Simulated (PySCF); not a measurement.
Run report: ZnO (charge −1), single-point calculation

The run: single-point calculation of ZnO, charge −1, multiplicity 2. Method and program: UHF/cc-pvdz-dk (PySCF 2.14.0).

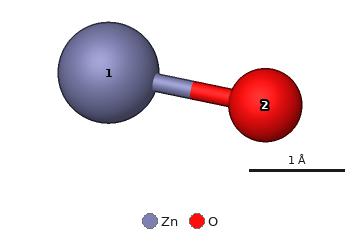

Fig. 1: The structure as given in the input (ball-and-stick view, seen at an oblique angle; atoms are numbered from 1 in the order of the input). Sticks mark near contacts. Bond lengths as drawn: O–Zn 1.76 Å.

## Input file
```python
from pyscf import gto, scf, solvent

mol = gto.M(
    atom='Zn 0 0 0; O 0 0 1.758',
    basis='cc-pvdz-dk',
    charge=-1,
    spin=1,
    symmetry=True,
    verbose=3,
)
mf = scf.UHF(mol)
mf = mf.sfx2c1e()
mf = mf.density_fit(auxbasis='def2-universal-jkfit')
mf = solvent.PCM(mf)
mf.with_solvent.eps = 20.5
mf = mf.newton()
mf.kernel()
mf.analyze()
print('orbital energies (hartree):', [e[max(0, n-3):n+3].round(4) for e, n in zip(mf.mo_energy, mol.nelec)])
```

Command:
```bash
OMP_NUM_THREADS=1 python input.py
```

## What the program printed
```
WARN: PCM is an experimental feature. It is still in testing.
Features and APIs may be changed in the future.

converged SCF energy = -1869.2099703348  <S^2> = 0.76970908  2S+1 = 2.0196129

WARN: Orbital degeneracy broken

TODO: total wave-function symmetry for Coov
alpha occupancy for each irrep:     A1  E1x  E1y  E2x  E2y  E3x  E3y
                                    11    4    4    0    0    0    0
beta  occupancy for each irrep:     A1  E1x  E1y  E2x  E2y  E3x  E3y
                                    10    4    4    0    0    0    0
**** MO energy ****
alpha MO #1 (A1 #1), energy= -357.473656995972 occ= 1
alpha MO #2 (A1 #2), energy= -45.255231727863 occ= 1
alpha MO #3 (E1x #1), energy= -39.0644504816541 occ= 1
alpha MO #4 (E1y #1), energy= -39.0644504816689 occ= 1
alpha MO #5 (A1 #3), energy= -39.0620517950948 occ= 1
alpha MO #6 (A1 #4), energy= -20.4054698122379 occ= 1
alpha MO #7 (A1 #5), energy= -5.72794312952949 occ= 1
alpha MO #8 (E1x #2), energy= -3.80885594170098 occ= 1
alpha MO #9 (E1y #2), energy= -3.80885594170887 occ= 1
alpha MO #10 (A1 #6), energy= -3.80696986534081 occ= 1
alpha MO #11 (A1 #7), energy= -1.07699019734504 occ= 1
alpha MO #12 (E2x #1), energy= -0.695865862831573 occ= 1
alpha MO #13 (E2y #1), energy= -0.695865322881272 occ= 1
alpha MO #14 (E1x #3), energy= -0.694558676293017 occ= 1
alpha MO #15 (E1y #3), energy= -0.69455867630701 occ= 1
alpha MO #16 (A1 #8), energy= -0.688129143493973 occ= 1
alpha MO #17 (A1 #9), energy= -0.38108001120933 occ= 1
alpha MO #18 (E1x #4), energy= -0.307090287661654 occ= 1
alpha MO #19 (E1y #4), energy= -0.307090287594983 occ= 1
alpha MO #20 (A1 #10), energy= -0.223366365552373 occ= 1
alpha MO #21 (E1x #5), energy= 0.113115483479042 occ= 0
alpha MO #22 (E1y #5), energy= 0.113115483439769 occ= 0
alpha MO #23 (A1 #11), energy= 0.145605504193721 occ= 0
alpha MO #24 (A1 #12), energy= 0.203558588788081 occ= 0
alpha MO #25 (E1x #6), energy= 0.344435944543498 occ= 0
alpha MO #26 (E1y #6), energy= 0.344435944545045 occ= 0
alpha MO #27 (A1 #13), energy= 0.491512233209955 occ= 0
alpha MO #28 (E2y #2), energy= 0.784406932540772 occ= 0
alpha MO #29 (E2x #2), energy= 0.784413203061316 occ= 0
alpha MO #30 (E1x #7), energy= 0.854973112036366 occ= 0
alpha MO #31 (E1y #7), energy= 0.854973112047948 occ= 0
alpha MO #32 (A1 #14), energy= 1.01148099139755 occ= 0
alpha MO #33 (E1x #8), energy= 1.44160997575762 occ= 0
alpha MO #34 (E1y #8), energy= 1.4416099757625 occ= 0
alpha MO #35 (A1 #15), energy= 1.46133173591454 occ= 0
alpha MO #36 (A1 #16), energy= 1.50138545402805 occ= 0
alpha MO #37 (E1x #9), energy= 1.51580020073823 occ= 0
alpha MO #38 (E1y #9), energy= 1.51580020070973 occ= 0
alpha MO #39 (A1 #17), energy= 1.66484596568901 occ= 0
alpha MO #40 (A1 #18), energy= 2.24500724573323 occ= 0
alpha MO #41 (E2y #3), energy= 3.14941287627269 occ= 0
alpha MO #42 (E2x #3), energy= 3.14941373636459 occ= 0
alpha MO #43 (E1x #10), energy= 3.20974106698461 occ= 0
alpha MO #44 (E1y #10), energy= 3.20974106698827 occ= 0
alpha MO #45 (A1 #19), energy= 3.36139618336817 occ= 0
alpha MO #46 (E2y #4), energy= 4.16085105411755 occ= 0
alpha MO #47 (E2x #4), energy= 4.16085299648672 occ= 0
alpha MO #48 (E1x #11), energy= 4.21586999129211 occ= 0
alpha MO #49 (E1y #11), energy= 4.21586999129015 occ= 0
alpha MO #50 (A1 #20), energy= 4.43512122300744 occ= 0
alpha MO #51 (E3x #1), energy= 5.99824658484279 occ= 0
alpha MO #52 (E3y #1), energy= 5.99824658484828 occ= 0
alpha MO #53 (E2x #5), energy= 6.00458733944662 occ= 0
alpha MO #54 (E2y #5), energy= 6.00458761468755 occ= 0
alpha MO #55 (E1x #12), energy= 6.02675398816215 occ= 0
alpha MO #56 (E1y #12), energy= 6.02675398815705 occ= 0
alpha MO #57 (A1 #21), energy= 6.18106667118136 occ= 0
beta  MO #1 (A1 #1), energy= -357.472483692389 occ= 1
beta  MO #2 (A1 #2), energy= -45.2549032918092 occ= 1
beta  MO #3 (E1x #1), energy= -39.0651787656031 occ= 1
beta  MO #4 (E1y #1), energy= -39.0651787656179 occ= 1
beta  MO #5 (A1 #3), energy= -39.0607600677806 occ= 1
beta  MO #6 (A1 #4), energy= -20.3953561517061 occ= 1
beta  MO #7 (A1 #5), energy= -5.72567563971252 occ= 1
beta  MO #8 (E1x #2), energy= -3.80857832092056 occ= 1
beta  MO #9 (E1y #2), energy= -3.80857832092847 occ= 1
beta  MO #10 (A1 #6), energy= -3.805447816922 occ= 1
beta  MO #11 (A1 #7), energy= -1.04023915517433 occ= 1
beta  MO #12 (E1x #3), energy= -0.69733909280335 occ= 1
beta  MO #13 (E1y #3), energy= -0.697339092816892 occ= 1
beta  MO #14 (E2x #1), energy= -0.695579971929996 occ= 1
beta  MO #15 (E2y #1), energy= -0.695579433304477 occ= 1
beta  MO #16 (A1 #8), energy= -0.675510654601381 occ= 1
beta  MO #17 (E1x #4), energy= -0.301055232862383 occ= 1
beta  MO #18 (E1y #4), energy= -0.301055232799946 occ= 1
beta  MO #19 (A1 #9), energy= -0.298423034140637 occ= 1
beta  MO #20 (A1 #10), energy= 0.0740719002922142 occ= 0
beta  MO #21 (E1x #5), energy= 0.135195015464965 occ= 0
beta  MO #22 (E1y #5), energy= 0.135195015425982 occ= 0
beta  MO #23 (A1 #11), energy= 0.159660578212704 occ= 0
beta  MO #24 (A1 #12), energy= 0.26544925430957 occ= 0
beta  MO #25 (E1x #6), energy= 0.369193546532334 occ= 0
beta  MO #26 (E1y #6), energy= 0.369193546535775 occ= 0
beta  MO #27 (A1 #13), energy= 0.541726185586539 occ= 0
beta  MO #28 (E2y #2), energy= 0.799522384466997 occ= 0
beta  MO #29 (E2x #2), energy= 0.799528650820094 occ= 0
beta  MO #30 (E1x #7), energy= 0.877828481031389 occ= 0
beta  MO #31 (E1y #7), energy= 0.87782848104535 occ= 0
beta  MO #32 (A1 #14), energy= 1.0381883434931 occ= 0
beta  MO #33 (E1x #8), energy= 1.44884020298561 occ= 0
beta  MO #34 (E1y #8), energy= 1.44884020298887 occ= 0
beta  MO #35 (A1 #15), energy= 1.4939462323542 occ= 0
beta  MO #36 (E1x #9), energy= 1.52420913059314 occ= 0
beta  MO #37 (E1y #9), energy= 1.52420913056515 occ= 0
beta  MO #38 (A1 #16), energy= 1.53132262589676 occ= 0
beta  MO #39 (A1 #17), energy= 1.68008690228182 occ= 0
beta  MO #40 (A1 #18), energy= 2.26588836229657 occ= 0
beta  MO #41 (E2y #3), energy= 3.15194607369752 occ= 0
beta  MO #42 (E2x #3), energy= 3.1519469336648 occ= 0
beta  MO #43 (E1x #10), energy= 3.23602832579926 occ= 0
beta  MO #44 (E1y #10), energy= 3.23602832580323 occ= 0
beta  MO #45 (A1 #19), energy= 3.38565475212599 occ= 0
beta  MO #46 (E2y #4), energy= 4.16323208165375 occ= 0
beta  MO #47 (E2x #4), energy= 4.16323402661809 occ= 0
beta  MO #48 (E1x #11), energy= 4.21800088330735 occ= 0
beta  MO #49 (E1y #11), energy= 4.21800088330541 occ= 0
beta  MO #50 (A1 #20), energy= 4.44509917835183 occ= 0
beta  MO #51 (E3x #1), energy= 5.99871144800473 occ= 0
beta  MO #52 (E3y #1), energy= 5.99871144801022 occ= 0
beta  MO #53 (E2x #5), energy= 6.00471418466887 occ= 0
beta  MO #54 (E2y #5), energy= 6.00471445953769 occ= 0
beta  MO #55 (E1x #12), energy= 6.02865934609303 occ= 0
beta  MO #56 (E1y #12), energy= 6.02865934608794 occ= 0
beta  MO #57 (A1 #21), energy= 6.18392260840034 occ= 0
 ** Mulliken pop alpha/beta on meta-lowdin orthogonal AOs **
 ** Mulliken atomic charges   ( Nelec_alpha | Nelec_beta ) **
charge of  0Zn =      0.46691  (    15.13094     14.40214 )
charge of  1O =     -1.46691  (     4.86906      4.59786 )
Dipole moment(X, Y, Z, Debye):  0.00000,  0.00000, -7.90516
orbital energies (hartree): [array([-0.3071, -0.3071, -0.2234,  0.1131,  0.1131,  0.1456]), array([-0.3011, -0.3011, -0.2984,  0.0741,  0.1352,  0.1352])]
```

## Summary

```tsv
quantity	value
outcome	converged
SCF energy	−1869.209970 hartree
⟨S²⟩	0.770
hardware	1 CPU thread, shared host
wall time	4 s
```

Notes on the run: Orbital degeneracy broken; PCM is an experimental feature.

Hardware: one thread of Intel Xeon 6975P-C. The machine was shared with other jobs.
